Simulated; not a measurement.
# A LiH/LiF heterostructure: alignment and tunnelling, part 6 of 6

Wanted: offsets, T(E) and decay with thickness for LiH/LiF. The lead is LiH rock salt(111) and the layer set into it LiF rock salt(111), on a common net of side 2.835 Å (+0.0 % and -1.5 % against typed lattice constants near PBE's). Layer spacings come from each crystal relaxed along the normal on that net, and the joins take bond lengths estimated from both crystals. The first steps treat the bulk crystals alone.

PBE DFT, plane waves, PAW files (the session's first sound run).

So far. Step 14 (T(E) with relaxed joins, stack LiH 16 / LiF 10, barrier …): At the listed wavevectors the lead's channels close after +0.10 eV and open again at +3.14 eV (grid energies). At +3.34 eV, 0.2 eV over the upper of these grid energies, the mean transmission is 2.5e-7, and at -0.10 eV it is 1.2e-7. In the worse lead the potential repeats within 8.9 meV, which the program lets pass. Step 15 (Band offsets on the relaxed joins): The valence offset is -3.84 eV.

### Step 16. The same cell, other settings

This step: PBE DFT, plane waves, PAW files; ballistic transmission by layer matching, the first crystal as both leads; changed: crystal.atoms[0].symbol = "Xx".

System of this step: LiH (16) / LiF (2). The cell holds 18 atoms: 8 H, 9 Li and 1 F. Its edges and angles: a = 2.835 Å, b = 2.835 Å, c = 20.835 Å, α = 90.0°, β = 90.0°, γ = 120.0°. Regions: 0: LiH, 16 atoms (8 H and 8 Li); 1: LiF, 2 atoms (1 F and 1 Li). The structure's axis is c.

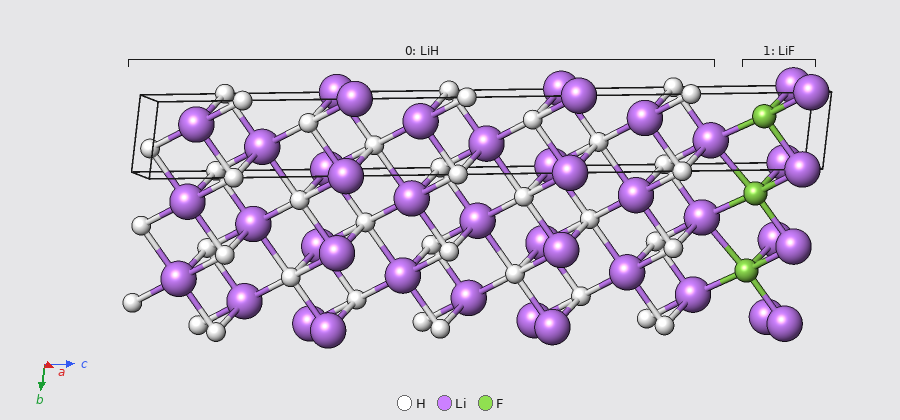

The cell of this step (hydrogen white, lithium purple, fluorine green). Bonds to atoms that aren't drawn are left out. 1×3×1 cells are drawn. Some periodic images of atoms are drawn too.

This run repeats an earlier one, its twin (the barrier run, LiH 16 / LiF 2), with one setting changed (starting moments or atoms; files written aside). The setting was drawn as a possible misstep, on purpose. Where the input is shown as a difference, that is against the step before, not the twin.

Contents of input.yaml:

```yaml
crystal:
  lattice:
    - [2.835, 0.0, 0.0]
    - [-1.4175, 2.4551820197, 0.0]
    - [0.0, 0.0, 20.8353693507]
  atoms:
    - { symbol: Xx, position: [0.3333333333, 0.6666666667, 0.0] }
    - { symbol: Li, position: [0.6666666667, 0.3333333333, 0.0555061039] }
    - { symbol: H, position: [0.0, 0.0, 0.1110122078] }
    - { symbol: Li, position: [0.3333333333, 0.6666666667, 0.1665183117] }
    - { symbol: H, position: [0.6666666667, 0.3333333333, 0.2220244156] }
    - { symbol: Li, position: [0.0, 0.0, 0.2775305196] }
    - { symbol: H, position: [0.3333333333, 0.6666666667, 0.3330366235] }
    - { symbol: Li, position: [0.6666666667, 0.3333333333, 0.3885427274] }
    - { symbol: H, position: [0.0, 0.0, 0.4440488313] }
    - { symbol: Li, position: [0.3333333333, 0.6666666667, 0.4995549352] }
    - { symbol: H, position: [0.6666666667, 0.3333333333, 0.5550610391] }
    - { symbol: Li, position: [0.0, 0.0, 0.610567143] }
    - { symbol: H, position: [0.3333333333, 0.6666666667, 0.6660732469] }
    - { symbol: Li, position: [0.6666666667, 0.3333333333, 0.7215793508] }
    - { symbol: H, position: [0.0, 0.0, 0.7770854548] }
    - { symbol: Li, position: [0.3333333333, 0.6666666667, 0.8325915587] }
    - { symbol: F, position: [0.6666666667, 0.3333333333, 0.8988413614] }
    - { symbol: Li, position: [0.0, 0.0, 0.9555025836] }
kpoints:
  mp_grid: { grid: [12, 12, 1] }
scf:
  occupations: { method: fixed }
  max_iter: 120
hamiltonian:
  xc: pbe
output:
  eigenvalues: true
  transmission:
    leads: [[7, 9]]
    kpoints: [[0.0, 0.0], [0.0, 0.5]]
    e_range: [-1.5, 5.0]
    de: 0.08
  write_potential: true
  write_density: true
  volumetric_format: npy
```

Launch:

```bash
dft run input.yaml --threads 4 --pin off --max-ram 10240MiB --backend cpu --events-out ev --progress --plain --runs-dir out
```

Numbers of over 12 decimals in the logs are rounded to 6 here.

Output:

```text
Error: YAML parse error: error: line 7 column 17: `Xx` is not an element symbol (H … Og, case-exact)
 --> <input>:7:17
  |
5 |     - [0.0, 0.0, 20.8353693507]
6 |   atoms:
7 |     - { symbol: Xx, position: [0.3333333333, 0.6666666667, 0.0] }
  |                 ^ `Xx` is not an element symbol (H … Og, case-exact)
8 |     - { symbol: Li, position: [0.6666666667, 0.3333333333, 0.0555061039] }
9 |     - { symbol: H, position: [0.0, 0.0, 0.1110122078] }
  |
```

Wall time 0.02 s (4 threads of AMD EPYC 9R45, shared host); peak memory 0.028 GiB.

The input was rejected at the start.

The program's message: “Error: YAML parse error: error: line 7 column 17: `Xx` is not an element symbol (H … Og, case-exact)”

The change that led to it: crystal.atoms[0].symbol = "Xx".

### Step 17. A repeat with changed settings

This step: PBE DFT, plane waves, PAW files; ballistic transmission by layer matching, the first crystal as both leads; changed: scf.algorithm = "direct_min", scf.mixing.preconditioner = "kerker_dos", hamiltonian.pseudopotentials = {"kind": "paw", "source": "dft"}.

This run repeats an earlier one, its twin (the barrier run, LiH 16 / LiF 2), with four settings changed (scf.algorithm, scf.mixing.preconditioner, hamiltonian.pseudopotentials.kind, hamiltonian.pseudopotentials.source; files written aside). It is meant to test how the run responds to these settings. Where the input is shown as a difference, that is against the step before, not the twin.

Edit input.yaml of step 16 so:

```diff
@@ -6,3 +6,3 @@
   atoms:
-    - { symbol: Xx, position: [0.3333333333, 0.6666666667, 0.0] }
+    - { symbol: H, position: [0.3333333333, 0.6666666667, 0.0] }
     - { symbol: Li, position: [0.6666666667, 0.3333333333, 0.0555061039] }
@@ -29,4 +29,7 @@
   max_iter: 120
+  algorithm: direct_min
+  mixing: { preconditioner: kerker_dos }
 hamiltonian:
   xc: pbe
+  pseudopotentials: { kind: paw, source: dft }
 output:
```

Output:

```text
[...]
davidson cushion auto → on  (no smearing: the cushion is to keep the highest requested band from converging to the state above it; pin scf.eigensolver.cushion to override)
Crystal: 18 atoms, lattice volume = 145.023 Å³
Basis set: ecut = 1050 eV, 11217 PW (Γ)
Bands: 39, of which v1, the nominal top of the filled ones, is band 21 counted from 1 (20 counted from 0)
Symmetry: 6 space group operations
[...]
k-points: 19 of 144 (time reversal used)
[...]
SCF iter   1: F=—  HF=-2797.526060 eV  |F-HF|=—  |Δ(HF+E_count)|=         —  Δρ=2.57e-1  dr2=1.69e2  ethr=1.00e-1  ⟨swp⟩=6.3  Hψ=3022  notcnv=0
[...]
SCF iter   9: F=-2787.102874 eV  HF=-2787.102874 eV  |F-HF|=8.28e-9  |Δ(HF+E_count)|=   2.26e-8  Δρ=3.10e-6  dr2=9.51e-9  ethr=2.41e-10  ⟨swp⟩=4.2  Hψ=1910  notcnv=0  defer=3
SCF 1 converged in 9 iterations: F = -2787.102874 eV  dr2 = 9.51e-9
[...]
transmission: 13 of 84 steps passed
transmission: 21 of 84 steps passed
[...]
transmission: 84 of 84 steps passed
SCF converged after 9 iterations
Stability not checked: this state was not tested for a lower state beside it, because a direct minimisation reached the state, and no test of it is asked (direct_minimisation; see scf.lower_state_search)
Free energy (F): -2787.102874 eV
[...]
Internal energy: -2787.102874 eV  (E = F + TS)
E sigma→0 (E₀):  -2787.102874 eV
Fermi energy:    0.821853 eV
[...]
--- Band table (eV; the first three rows and the last of 19) ---
  k-point 0: bands = [... 17 lower, -2.0789, -1.7067, -1.7067, -1.5600, 5.8880, 6.7864, 7.0984, 9.0668, ... 14 higher]
  k-point 1: bands = [... 17 lower, -1.9883, -1.8655, -1.7416, -1.4358, 5.9434, 6.8591, 7.1700, 9.1763, ... 14 higher]
  k-point 2: bands = [... 17 lower, -1.8359, -1.8308, -1.5779, -1.0775, 6.0600, 6.9766, 7.3833, 9.4102, ... 14 higher]
  k-point 18: bands = [... 17 lower, -0.1009, -0.0324, 0.0198, 0.1459, 5.8729, 5.9389, 6.0050, 6.0909, ... 14 higher]
--- Transmission ---
  basis      : 151 plane waves across, 42 finite elements along
  points     : 2, as listed
[...]
channels       : 0.000000e0 a spin
[...]
slowest decay  : 0.2550 /Å at (0.0000, 0.5000)
  junction   : crystal 0 to crystal 0, 9.72 to 28.25 Å
    transmission   : 0.000000e0 a spin
[...]
```

Elapsed: 17 s, on 4 threads; peak memory 1.3 GiB.

This step gave:

| Quantity | Value |
| --- | --- |
| free energy | -2787.1029 eV |
| Fermi energy | 0.8219 eV |
| gap on the k-mesh | 3.320 eV |
| potential step in the lower lead | 68.5 meV |

One spin. The transmission, mean over the listed wavevectors by energy, zero at the highest filled level on the SCF mesh:

| energy (eV) | transmission, mean over the listed wavevectors |
| --- | --- |
| -1.5000 | 0.108 |
| -1.2600 | 0.110 |
| -1.0200 | 0.113 |
| -0.9400 | 0.113 |
| -0.7800 | 0.110 |
| -0.4600 | 0.0802 |
| -0.2200 | 0.0499 |
| 0.0200 | 0.0282 |
| 0.2600 | 0 |
| 0.5000 | 0 |
| 0.7400 | 0 |
| 0.9800 | 0 |
| 1.2200 | 0 |
| 1.4600 | 0 |
| 1.7800 | 0 |
| 2.0200 | 0 |
| 2.2600 | 0 |
| 2.5000 | 0 |
| 2.7400 | 0 |
| 2.9800 | 0 |
| 3.2200 | 0.0247 |
| 3.4600 | 0.0457 |
| 3.7800 | 0.0701 |
| 4.0200 | 0.0853 |
| 4.2600 | 0.0965 |
| 4.5000 | 0.105 |
| 4.7400 | 0.114 |

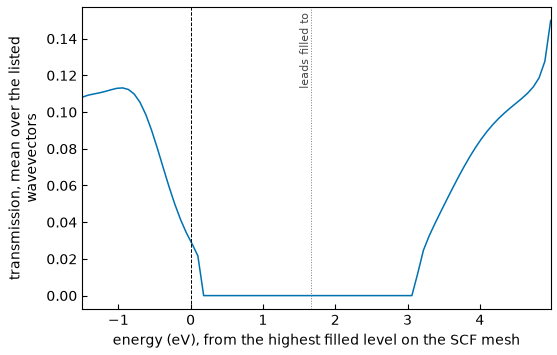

Transmission, mean over the listed wavevectors, plotted against energy.

The mean transmission between -1.50 and +4.98 eV is 0.0456 against 0.0455 in the twin: no change within 1 %, at 10 times the CPU time.

### Step 18. Outcome

```
valence-band offset (barrier less lead)    : -2.62 eV
conduction-band offset (barrier less lead) : 3.39 eV
valence-band offset, relaxed joins         : -3.84 eV
conduction-band offset, relaxed joins      : 2.17 eV
```

What this shows: On joins as laid the valence offset is -2.62 eV and the conduction offset +3.39 eV. The second crystal's gap straddles the lead's (type I), so it is a barrier for electrons and for holes. The averaged potential climbs by up to 0.14 eV across a window, a built-in field, so the offset depends on where it is read. Relaxing the joins moves the cell's gap from 3.32 to 3.34 eV. The offsets join the lowest edges, whatever their valley, so carriers of one wavevector can meet a higher barrier. On relaxed joins the offsets are -3.84 and +2.17 eV, of the same type. A semilocal functional narrows gaps, and that error enters the offsets. The transmission is the mean over the listed wavevectors alone, without spin-orbit coupling.

[Logs are printed without paths, hosts, clocks, repeated set-up lines and the standing remarks that a program may print on its own settings, such as how far it seeks lower states.]

[Hosts, paths, dates, database ids (printed as entryN), source tags and the programs' standing remarks are cut or masked in the printed files.]
